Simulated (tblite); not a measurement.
C4H3F3O2: geometry relaxation

- system: C4H3F3O2, SMILES C=C(C(=O)O)C(F)(F)F
- method: GFN2-xTB geometry optimisation, gas phase (tblite 0.8.0)

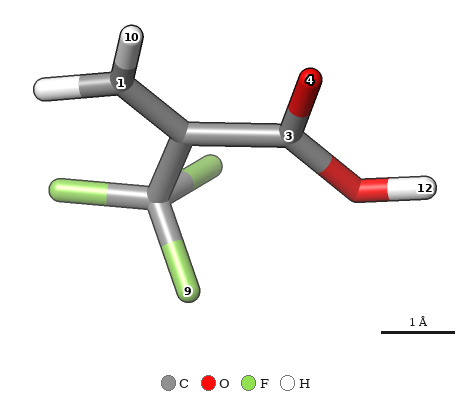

The input geometry (stick view, seen at a tilt; atoms are numbered from 1 in the order of the input). Bond lengths as drawn: C–C 1.29 to 1.53 Å, C–F 1.35 to 1.40 Å, C–H 1.07 to 1.13 Å, C–O 1.24 to 1.35 Å and H–O 0.98 Å.

Input file
```
{"job": {"xc": "GFN2-xTB", "basis": "xTB", "kind": "relax"}, "charge": 0, "multiplicity": 1}
C     -0.702300     1.459400     0.376900
C     -0.209500     0.323200     0.027900
C      1.246100    -0.031200     0.328900
O      1.935500     0.880000     0.819200
O      1.787700    -1.234000     0.023800
C     -1.065100    -0.734700    -0.582500
F     -0.474500    -1.003600    -1.822700
F     -2.320400    -0.250200    -0.693600
F     -0.932700    -1.872700     0.216400
H     -0.203000     2.274600     0.864900
H     -1.798100     1.596100     0.144200
H      2.740900    -1.409600     0.192500
```

The first line tells a small driver script what to run in tblite; the rest is the geometry in Å.

Run on 1 CPU thread, shared host.

Launch command:
```bash
OMP_NUM_THREADS=1 python <driver script> task.json out
```

The program's output
```
step      E/eV     max force
  0    -880.98733    3.598
  1    -881.27813    3.751
  2    -881.53381    1.628
  3    -881.66411    2.083
  4    -881.73750    1.127
  5    -881.77637    0.584
  6    -881.81481    0.522
  7    -881.82737    0.265
  8    -881.83210    0.181
  9    -881.83495    0.177
 10    -881.83937    0.236
 11    -881.84352    0.207
 12    -881.84672    0.166
 13    -881.84894    0.143
 14    -881.85100    0.144
 15    -881.85286    0.120
 16    -881.85419    0.112
 17    -881.85500    0.092
 18    -881.85560    0.094
 19    -881.85603    0.067
 20    -881.85624    0.037
 21    -881.85632    0.022
 22    -881.85636    0.023
 23    -881.85642    0.024
 24    -881.85647    0.017
 25    -881.85651    0.019
 26    -881.85654    0.020
 27    -881.85658    0.022
 28    -881.85663    0.023
 29    -881.85667    0.017
 30    -881.85671    0.020
 31    -881.85676    0.021
 32    -881.85682    0.026
 33    -881.85690    0.027
 34    -881.85695    0.020
 35    -881.85698    0.014
 36    -881.85700    0.014
 37    -881.85702    0.012
 38    -881.85703    0.012
 39    -881.85704    0.011
 40    -881.85705    0.009
 41    -881.85706    0.009
 42    -881.85708    0.012
 43    -881.85710    0.016
 44    -881.85713    0.021
 45    -881.85717    0.020
 46    -881.85720    0.011
 47    -881.85721    0.005
 48    -881.85722    0.005
 49    -881.85722    0.004
 50    -881.85722    0.003
```

Trajectory as extended XYZ (Å, eV, eV/Å), 9 of the 12 frames kept, from step=0 to step=50
```
12
Properties=species:S:1:pos:R:3:forces:R:3 step=0 energy=-880.98733
C    -0.7023    1.4594    0.3769   -2.7090   2.3500   0.2910
C    -0.2095    0.3232    0.0279    2.4180  -2.5790   0.2300
C     1.2461   -0.0312    0.3289    2.3870   1.9700   0.8030
O     1.9355    0.8800    0.8192   -1.2250  -2.1070  -0.9030
O     1.7877   -1.2340    0.0238   -1.2770   0.5170  -0.0950
C    -1.0651   -0.7347   -0.5825    1.5930  -0.2500  -0.1100
F    -0.4745   -1.0036   -1.8227   -1.6040  -0.2850   1.1890
F    -2.3204   -0.2502   -0.6936    0.6290  -1.7260  -0.4080
F    -0.9327   -1.8727    0.2164   -1.0850   1.1400  -1.5110
H    -0.2030    2.2746    0.8649    0.2600  -0.1350  -0.0630
H    -1.7981    1.5961    0.1442    1.3080   0.3000   0.4250
H     2.7409   -1.4096    0.1925   -0.6940   0.8040   0.1520
12
Properties=species:S:1:pos:R:3:forces:R:3 step=4 energy=-881.73750
C    -0.7243    1.4675    0.3785   -0.1560   0.2030   0.0940
C    -0.1483    0.3136    0.0730   -0.0090  -0.1230  -0.1660
C     1.2905    0.0033    0.3305    0.4640   0.8430   0.5860
O     1.9752    0.8669    0.8316    0.1740  -0.5760  -0.2220
O     1.7273   -1.2152    0.0141   -0.4220   0.2590  -0.1040
C    -0.9866   -0.7295   -0.5759   -0.3050  -0.1850  -0.0670
F    -0.5610   -1.0374   -1.7941    0.2010  -0.2140  -0.5240
F    -2.2720   -0.3598   -0.7180   -0.0550  -0.0010  -0.0180
F    -1.0049   -1.8459    0.1403   -0.0560  -0.6270   0.2270
H    -0.1920    2.2631    0.8577    0.2120   0.0980   0.0690
H    -1.7736    1.6231    0.1589    0.2050   0.0750   0.0770
H     2.6746   -1.3524    0.1994   -0.2530   0.2500   0.0460
12
Properties=species:S:1:pos:R:3:forces:R:3 step=13 energy=-881.84894
C    -0.7214    1.4833    0.3880    0.0130  -0.0260   0.0140
C    -0.1654    0.3188    0.0725   -0.0380   0.0320   0.0020
C     1.2785    0.0556    0.3481   -0.0340  -0.0390   0.0320
O     2.0162    0.8632    0.8425    0.0030   0.0280  -0.0010
O     1.6489   -1.1701   -0.0047    0.0160   0.0130  -0.0100
C    -0.9761   -0.7725   -0.5808    0.0290  -0.0840  -0.0530
F    -0.5288   -1.0934   -1.8021    0.0220   0.0990  -0.0700
F    -2.2556   -0.3932   -0.7291   -0.0120  -0.1260  -0.0470
F    -0.9926   -1.9146    0.1170   -0.0390   0.0540   0.1270
H    -0.1269    2.2468    0.8586    0.0410   0.0330   0.0000
H    -1.7599    1.6867    0.1913   -0.0050   0.0540   0.0270
H     2.5880   -1.3133    0.1946    0.0040  -0.0390  -0.0220
12
Properties=species:S:1:pos:R:3:forces:R:3 step=18 energy=-881.85560
C    -0.7212    1.4889    0.3929   -0.0120   0.0540   0.0120
C    -0.1787    0.3206    0.0726    0.0280  -0.0160  -0.0010
C     1.2659    0.0572    0.3499    0.0480   0.0300   0.0050
O     2.0021    0.8682    0.8425   -0.0140  -0.0370  -0.0010
O     1.6381   -1.1655   -0.0105   -0.0120  -0.0260  -0.0030
C    -0.9710   -0.7825   -0.5844   -0.0470   0.0740   0.0350
F    -0.5073   -1.0868   -1.8037    0.0110  -0.0330   0.0220
F    -2.2559   -0.4290   -0.7458   -0.0340  -0.0330  -0.0420
F    -0.9824   -1.9120    0.1336    0.0280  -0.0120  -0.0190
H    -0.1031    2.2417    0.8554   -0.0190  -0.0080  -0.0050
H    -1.7573    1.7182    0.2082    0.0170  -0.0070   0.0050
H     2.5756   -1.3218    0.1852    0.0050   0.0130  -0.0080
12
Properties=species:S:1:pos:R:3:forces:R:3 step=27 energy=-881.85658
C    -0.7206    1.4944    0.3944   -0.0100   0.0020   0.0030
C    -0.1810    0.3245    0.0731    0.0160  -0.0080   0.0010
C     1.2639    0.0551    0.3488    0.0190   0.0080   0.0080
O     2.0029    0.8608    0.8451   -0.0060   0.0030   0.0040
O     1.6343   -1.1678   -0.0136   -0.0070  -0.0040  -0.0110
C    -0.9724   -0.7804   -0.5831   -0.0030   0.0130   0.0090
F    -0.4991   -1.0913   -1.7975    0.0060  -0.0030  -0.0020
F    -2.2588   -0.4391   -0.7558    0.0030   0.0040  -0.0060
F    -0.9775   -1.9088    0.1375   -0.0020  -0.0020   0.0110
H    -0.1034    2.2474    0.8574   -0.0090  -0.0120  -0.0070
H    -1.7569    1.7223    0.2115    0.0000   0.0020  -0.0020
H     2.5736   -1.3197    0.1783   -0.0070  -0.0030  -0.0070
12
Properties=species:S:1:pos:R:3:forces:R:3 step=31 energy=-881.85676
C    -0.7223    1.4941    0.3948    0.0010   0.0010  -0.0030
C    -0.1797    0.3254    0.0737   -0.0130   0.0120   0.0020
C     1.2646    0.0545    0.3491   -0.0110   0.0010   0.0010
O     2.0041    0.8573    0.8486    0.0110   0.0060   0.0070
O     1.6316   -1.1680   -0.0184    0.0110   0.0170  -0.0010
C    -0.9706   -0.7795   -0.5817    0.0040  -0.0100  -0.0030
F    -0.4938   -1.0945   -1.7942   -0.0030  -0.0050   0.0120
F    -2.2558   -0.4378   -0.7595    0.0000   0.0010  -0.0040
F    -0.9781   -1.9056    0.1434   -0.0080   0.0040  -0.0040
H    -0.1083    2.2488    0.8575    0.0150   0.0030   0.0080
H    -1.7579    1.7225    0.2108   -0.0120  -0.0110  -0.0070
H     2.5710   -1.3198    0.1718    0.0060  -0.0190  -0.0070
12
Properties=species:S:1:pos:R:3:forces:R:3 step=36 energy=-881.85700
C    -0.7248    1.4956    0.3951    0.0060   0.0010   0.0010
C    -0.1794    0.3281    0.0753    0.0060  -0.0050  -0.0010
C     1.2654    0.0558    0.3506    0.0060   0.0000   0.0000
O     2.0065    0.8538    0.8553   -0.0120   0.0060   0.0030
O     1.6304   -1.1646   -0.0264    0.0000  -0.0020  -0.0050
C    -0.9683   -0.7788   -0.5797   -0.0040   0.0020   0.0010
F    -0.4865   -1.1013   -1.7875    0.0020  -0.0060  -0.0030
F    -2.2521   -0.4354   -0.7660   -0.0020   0.0000  -0.0020
F    -0.9819   -1.9008    0.1514   -0.0080  -0.0040   0.0020
H    -0.1122    2.2508    0.8593   -0.0020   0.0030   0.0010
H    -1.7615    1.7192    0.2079    0.0090   0.0000   0.0030
H     2.5691   -1.3251    0.1604    0.0000   0.0050   0.0000
12
Properties=species:S:1:pos:R:3:forces:R:3 step=45 energy=-881.85717
C    -0.7234    1.4944    0.3965   -0.0040   0.0110  -0.0070
C    -0.1793    0.3270    0.0741    0.0020  -0.0110   0.0160
C     1.2649    0.0555    0.3511    0.0140   0.0100  -0.0080
O     2.0017    0.8525    0.8642   -0.0060  -0.0060   0.0030
O     1.6351   -1.1601   -0.0358   -0.0040  -0.0070   0.0030
C    -0.9699   -0.7802   -0.5789   -0.0040   0.0100  -0.0040
F    -0.4831   -1.1132   -1.7813    0.0080  -0.0070  -0.0140
F    -2.2506   -0.4309   -0.7760   -0.0030  -0.0030   0.0070
F    -0.9937   -1.8978    0.1592   -0.0040   0.0060   0.0040
H    -0.1108    2.2502    0.8602    0.0020  -0.0090   0.0000
H    -1.7595    1.7197    0.2098   -0.0030  -0.0020   0.0010
H     2.5736   -1.3197    0.1527    0.0000   0.0060   0.0000
12
Properties=species:S:1:pos:R:3:forces:R:3 step=50 energy=-881.85722
C    -0.7233    1.4941    0.3960    0.0010   0.0000   0.0000
C    -0.1795    0.3262    0.0744   -0.0010   0.0010  -0.0030
C     1.2652    0.0554    0.3509   -0.0030   0.0010   0.0010
O     2.0006    0.8517    0.8669    0.0000  -0.0010  -0.0010
O     1.6366   -1.1593   -0.0378    0.0000   0.0010   0.0020
C    -0.9706   -0.7801   -0.5792    0.0010   0.0000   0.0010
F    -0.4821   -1.1169   -1.7804   -0.0010   0.0010   0.0020
F    -2.2505   -0.4295   -0.7782    0.0010   0.0000  -0.0010
F    -0.9977   -1.8960    0.1616    0.0000   0.0000   0.0000
H    -0.1096    2.2486    0.8604    0.0000  -0.0020   0.0010
H    -1.7596    1.7198    0.2104    0.0020  -0.0010  -0.0010
H     2.5754   -1.3168    0.1508    0.0000   0.0010  -0.0010
```

Results in brief

- outcome: converged
- total energy: −881.8572 eV
- peak memory: 0.18 GiB

Run time: the GFN2-xTB geometry optimisation behind this (12 atoms in its input) took 0.31 s of wall time on one thread of Intel Xeon at 2.8 GHz. The machine was shared with other jobs, which can slow a run.
